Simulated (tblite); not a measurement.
**Geometry relaxation of C$_{9}$H$_{20}$ (part 1 of 2)**

C$_{9}$H$_{20}$, computed with GFN2-xTB geometry optimisation, gas phase (tblite 0.8.0).

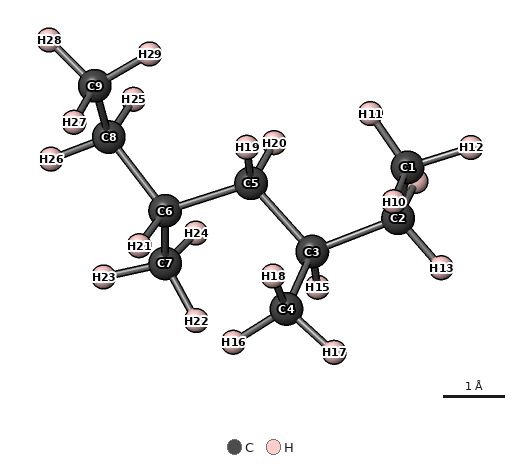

**Figure 1.** The input geometry (ball-and-stick view, seen at a tilt; atoms are numbered from 1 in the order of the input). Bond lengths as drawn: C–C 1.51 to 1.56 Å and C–H 1.08 to 1.11 Å.

**Input file**
```
{"job": {"xc": "GFN2-xTB", "basis": "xTB", "kind": "relax"}, "charge": 0, "multiplicity": 1}
C     -2.857200     0.961900     0.945400
C     -2.477700    -0.468400     0.624600
C     -1.230400    -0.649300    -0.276600
C     -1.475700    -0.017100    -1.667600
C      0.041700    -0.105100     0.397100
C      1.359500    -0.351500    -0.377100
C      1.593300    -1.836700    -0.661800
C      2.586400     0.203200     0.408900
C      2.565600     1.705500     0.597200
H     -3.104900     1.523900     0.041300
H     -2.077500     1.489800     1.484900
H     -3.762600     0.972100     1.581700
H     -3.336300    -0.970700     0.177200
H     -2.287700    -0.999500     1.577500
H     -1.130800    -1.719000    -0.418800
H     -0.707200    -0.339400    -2.357000
H     -2.439400    -0.336300    -2.065600
H     -1.463200     1.063700    -1.617300
H     -0.076200     0.979000     0.540900
H      0.133800    -0.543100     1.397700
H      1.319800     0.179300    -1.333200
H      0.838800    -2.234400    -1.343800
H      2.574600    -1.994800    -1.115800
H      1.554000    -2.435300     0.264400
H      2.650800    -0.283000     1.388900
H      3.488800    -0.059500    -0.132700
H      2.431700     2.229300    -0.359300
H      3.506400     2.043200     1.038200
H      1.761500     2.020400     1.271600
```

The first line tells a small driver script what to run in tblite; the rest is the geometry in Å.

Machine: 1 CPU thread, shared host.

Launch command:
```bash
OMP_NUM_THREADS=1 python <driver script> task.json out
```

**Log**
```
step      E/eV     max force
  0    -802.28490    0.803
  1    -802.32155    0.209
  2    -802.32577    0.176
  3    -802.33178    0.115
  4    -802.33437    0.113
  5    -802.33706    0.129
  6    -802.33872    0.118
  7    -802.33991    0.082
  8    -802.34058    0.067
  9    -802.34113    0.052
 10    -802.34168    0.056
 11    -802.34228    0.048
 12    -802.34282    0.044
 13    -802.34319    0.034
 14    -802.34319    0.034
 15    -802.34334    0.032
 16    -802.34368    0.022
 17    -802.34375    0.022
 18    -802.34393    0.019
 19    -802.34401    0.020
 20    -802.34415    0.025
 21    -802.34428    0.023
 22    -802.34443    0.021
 23    -802.34455    0.020
 24    -802.34465    0.019
 25    -802.34475    0.019
 26    -802.34483    0.017
 27    -802.34493    0.018
 28    -802.34501    0.018
 29    -802.34507    0.015
 30    -802.34511    0.010
 31    -802.34514    0.010
 32    -802.34517    0.011
 33    -802.34520    0.011
 34    -802.34523    0.011
 35    -802.34526    0.010
 36    -802.34529    0.011
 37    -802.34532    0.013
 38    -802.34535    0.011
 39    -802.34538    0.010
 40    -802.34541    0.013
 41    -802.34545    0.019
 42    -802.34550    0.018
 43    -802.34555    0.013
 44    -802.34560    0.013
 45    -802.34564    0.013
 46    -802.34569    0.015
 47    -802.34572    0.011
 48    -802.34574    0.009
 49    -802.34576    0.009
 50    -802.34577    0.010
 51    -802.34579    0.008
 52    -802.34581    0.008
 53    -802.34582    0.008
 54    -802.34585    0.013
 55    -802.34587    0.015
 56    -802.34591    0.012
 57    -802.34593    0.011
 58    -802.34595    0.011
 59    -802.34597    0.009
 60    -802.34600    0.012
 61    -802.34602    0.010
 62    -802.34605    0.009
 63    -802.34607    0.010
 64    -802.34609    0.012
 65    -802.34612    0.012
 66    -802.34615    0.010
 67    -802.34617    0.009
 68    -802.34619    0.010
 69    -802.34621    0.010
 70    -802.34624    0.011
 71    -802.34627    0.010
 72    -802.34630    0.012
 73    -802.34634    0.015
 74    -802.34638    0.014
 75    -802.34642    0.011
 76    -802.34645    0.011
 77    -802.34648    0.013
 78    -802.34651    0.013
 79    -802.34654    0.011
 80    -802.34656    0.010
 81    -802.34659    0.011
 82    -802.34662    0.015
 83    -802.34667    0.015
 84    -802.34671    0.014
 85    -802.34675    0.016
 86    -802.34679    0.017
 87    -802.34685    0.017
 88    -802.34691    0.016
 89    -802.34696    0.013
 90    -802.34700    0.012
 91    -802.34702    0.011
 92    -802.34706    0.011
 93    -802.34708    0.010
 94    -802.34710    0.008
 95    -802.34712    0.008
 96    -802.34714    0.010
 97    -802.34717    0.013
 98    -802.34720    0.012
 99    -802.34723    0.012
100    -802.34725    0.010
101    -802.34728    0.010
102    -802.34731    0.012
103    -802.34733    0.008
104    -802.34734    0.008
105    -802.34734    0.008
106    -802.34736    0.009
107    -802.34737    0.012
108    -802.34739    0.009
109    -802.34741    0.009
110    -802.34743    0.009
111    -802.34745    0.010
112    -802.34748    0.011
113    -802.34750    0.011
114    -802.34752    0.010
115    -802.34754    0.009
116    -802.34756    0.009
117    -802.34757    0.006
118    -802.34758    0.006
119    -802.34759    0.007
120    -802.34761    0.010
121    -802.34763    0.010
122    -802.34765    0.009
123    -802.34767    0.009
124    -802.34769    0.011
125    -802.34772    0.012
126    -802.34775    0.009
127    -802.34778    0.011
128    -802.34780    0.012
129    -802.34783    0.012
130    -802.34787    0.016
131    -802.34793    0.017
132    -802.34799    0.017
133    -802.34806    0.020
134    -802.34816    0.021
135    -802.34827    0.029
136    -802.34840    0.030
137    -802.34849    0.024
138    -802.34859    0.022
139    -802.34867    0.018
140    -802.34877    0.015
141    -802.34882    0.015
142    -802.34888    0.015
143    -802.34894    0.017
144    -802.34903    0.024
145    -802.34908    0.028
146    -802.34919    0.020
147    -802.34927    0.014
148    -802.34938    0.020
149    -802.34948    0.023
150    -802.34959    0.019
151    -802.34966    0.035
152    -802.34974    0.021
153    -802.34981    0.017
154    -802.34993    0.015
155    -802.34999    0.016
156    -802.35009    0.016
157    -802.35018    0.017
158    -802.35024    0.023
159    -802.35032    0.021
160    -802.35043    0.022
161    -802.35054    0.027
162    -802.35062    0.027
163    -802.35069    0.024
164    -802.35083    0.027
165    -802.35093    0.020
166    -802.35114    0.024
167    -802.35123    0.025
168    -802.35137    0.024
169    -802.35147    0.021
170    -802.35156    0.019
171    -802.35167    0.018
172    -802.35176    0.016
173    -802.35183    0.015
174    -802.35191    0.019
175    -802.35200    0.018
176    -802.35210    0.021
177    -802.35219    0.029
178    -802.35231    0.029
179    -802.35245    0.024
180    -802.35265    0.017
181    -802.35276    0.019
182    -802.35296    0.022
183    -802.35311    0.022
184    -802.35327    0.024
185    -802.35342    0.028
186    -802.35359    0.034
187    -802.35378    0.037
188    -802.35399    0.036
189    -802.35429    0.032
190    -802.35452    0.037
191    -802.35488    0.039
192    -802.35516    0.040
193    -802.35543    0.035
194    -802.35570    0.031
195    -802.35597    0.030
196    -802.35619    0.034
197    -802.35634    0.027
198    -802.35646    0.023
199    -802.35656    0.014
200    -802.35663    0.014
201    -802.35670    0.015
202    -802.35677    0.020
203    -802.35686    0.022
204    -802.35695    0.021
205    -802.35705    0.019
206    -802.35714    0.021
207    -802.35724    0.022
208    -802.35735    0.019
209    -802.35747    0.026
210    -802.35758    0.023
211    -802.35768    0.021
212    -802.35776    0.022
213    -802.35785    0.018
214    -802.35794    0.019
215    -802.35802    0.019
216    -802.35808    0.019
217    -802.35812    0.015
218    -802.35816    0.013
219    -802.35820    0.013
220    -802.35823    0.010
221    -802.35825    0.008
222    -802.35826    0.007
223    -802.35828    0.010
224    -802.35830    0.009
225    -802.35832    0.009
226    -802.35833    0.007
227    -802.35835    0.009
228    -802.35836    0.009
229    -802.35837    0.008
230    -802.35838    0.006
231    -802.35839    0.005
232    -802.35840    0.004
233    -802.35840    0.006
234    -802.35841    0.006
235    -802.35842    0.005
236    -802.35842    0.005
237    -802.35843    0.005
238    -802.35844    0.007
239    -802.35845    0.008
240    -802.35846    0.006
241    -802.35847    0.006
242    -802.35847    0.006
243    -802.35848    0.005
244    -802.35849    0.005
245    -802.35849    0.005
246    -802.35850    0.005
247    -802.35850    0.004
248    -802.35851    0.004
249    -802.35851    0.004
250    -802.35852    0.005
251    -802.35852    0.004
```

**Trajectory as extended XYZ (Å, eV, eV/Å), 8 of the 12 frames kept, from step=0 to step=251**
```
29
Properties=species:S:1:pos:R:3:forces:R:3 step=0 energy=-802.28490
C    -2.8572    0.9619    0.9454   -0.7000   0.3680   0.1400
C    -2.4777   -0.4684    0.6246    0.4640  -0.3920   0.4740
C    -1.2304   -0.6493   -0.2766   -0.4260   0.5500  -0.2230
C    -1.4757   -0.0171   -1.6676    0.0100  -0.3050   0.4570
C     0.0417   -0.1051    0.3971    0.1250   0.2170  -0.0990
C     1.3595   -0.3515   -0.3771    0.2280   0.0420   0.4500
C     1.5933   -1.8367   -0.6618   -0.0850  -0.3260   0.2310
C     2.5864    0.2032    0.4089   -0.5970  -0.2910  -0.0540
C     2.5656    1.7055    0.5972   -0.1250   0.5730   0.0550
H    -3.1049    1.5239    0.0413    0.1170  -0.1000   0.1150
H    -2.0775    1.4898    1.4849    0.0700  -0.0380  -0.0260
H    -3.7626    0.9721    1.5817    0.4270  -0.0330  -0.2590
H    -3.3363   -0.9707    0.1772    0.0430   0.0190  -0.2130
H    -2.2877   -0.9995    1.5775    0.0110   0.1890  -0.2860
H    -1.1308   -1.7190   -0.4188    0.1210  -0.3180  -0.0320
H    -0.7072   -0.3394   -2.3570    0.1180  -0.0180  -0.1320
H    -2.4394   -0.3363   -2.0656    0.0670   0.0110   0.0880
H    -1.4632    1.0637   -1.6173    0.0200   0.1350   0.0520
H    -0.0762    0.9790    0.5409    0.0320  -0.2710  -0.1420
H     0.1338   -0.5431    1.3977   -0.0130  -0.0810  -0.1400
H     1.3198    0.1793   -1.3332   -0.0370   0.0190   0.0330
H     0.8388   -2.2344   -1.3438    0.1270   0.0840   0.0780
H     2.5746   -1.9948   -1.1158   -0.1500   0.0690   0.0450
H     1.5540   -2.4353    0.2644    0.0110   0.3260  -0.3240
H     2.6508   -0.2830    1.3889   -0.1150   0.0100  -0.1000
H     3.4888   -0.0595   -0.1327    0.1470  -0.0990  -0.1940
H     2.4317    2.2293   -0.3593    0.0420  -0.2030   0.2570
H     3.5064    2.0432    1.0382   -0.0940  -0.0420  -0.0760
H     1.7615    2.0204    1.2716    0.1620  -0.0960  -0.1740
29
Properties=species:S:1:pos:R:3:forces:R:3 step=45 energy=-802.34564
C    -2.8379    0.9612    0.9417    0.0010  -0.0040  -0.0020
C    -2.4441   -0.4803    0.6378    0.0100  -0.0070  -0.0050
C    -1.2246   -0.6491   -0.2841    0.0050   0.0030  -0.0080
C    -1.4636   -0.0020   -1.6474    0.0000   0.0030   0.0030
C     0.0445   -0.1106    0.3873   -0.0040  -0.0030  -0.0040
C     1.3534   -0.3546   -0.3748   -0.0060  -0.0030   0.0040
C     1.5809   -1.8401   -0.6533    0.0030   0.0000  -0.0020
C     2.5483    0.1984    0.4162   -0.0070   0.0000  -0.0020
C     2.5312    1.7133    0.5890   -0.0020   0.0010   0.0010
H    -3.0716    1.5030    0.0295   -0.0080  -0.0030  -0.0050
H    -2.0420    1.4863    1.4629    0.0010  -0.0060   0.0060
H    -3.7207    0.9725    1.5774   -0.0020   0.0070   0.0030
H    -3.2961   -0.9835    0.1728   -0.0010   0.0080  -0.0030
H    -2.2384   -0.9949    1.5799   -0.0030  -0.0010   0.0040
H    -1.1077   -1.7276   -0.4358   -0.0030   0.0050   0.0040
H    -0.7140   -0.3253   -2.3656   -0.0030   0.0000   0.0120
H    -2.4415   -0.2840   -2.0330    0.0050   0.0070   0.0010
H    -1.4182    1.0819   -1.5751   -0.0010  -0.0010  -0.0030
H    -0.0737    0.9645    0.5235    0.0020  -0.0070   0.0000
H     0.1318   -0.5667    1.3776    0.0040  -0.0020  -0.0080
H     1.3103    0.1762   -1.3318    0.0030  -0.0040   0.0080
H     0.8325   -2.2334   -1.3358   -0.0030  -0.0010   0.0030
H     2.5577   -1.9941   -1.1073    0.0080   0.0020   0.0020
H     1.5407   -2.4118    0.2717   -0.0010   0.0070   0.0020
H     2.5794   -0.2784    1.3990   -0.0030   0.0020  -0.0030
H     3.4654   -0.0782   -0.1103   -0.0040   0.0030  -0.0020
H     2.4093    2.2053   -0.3738    0.0090   0.0000   0.0010
H     3.4666    2.0504    1.0305    0.0040  -0.0010  -0.0080
H     1.7223    2.0296    1.2422   -0.0040   0.0000   0.0010
```

Timing: the GFN2-xTB geometry optimisation behind this (29 atoms in its input) took 3.6 s of wall time on one thread of Arm Neoverse N1. The machine was shared, so the time is rough.
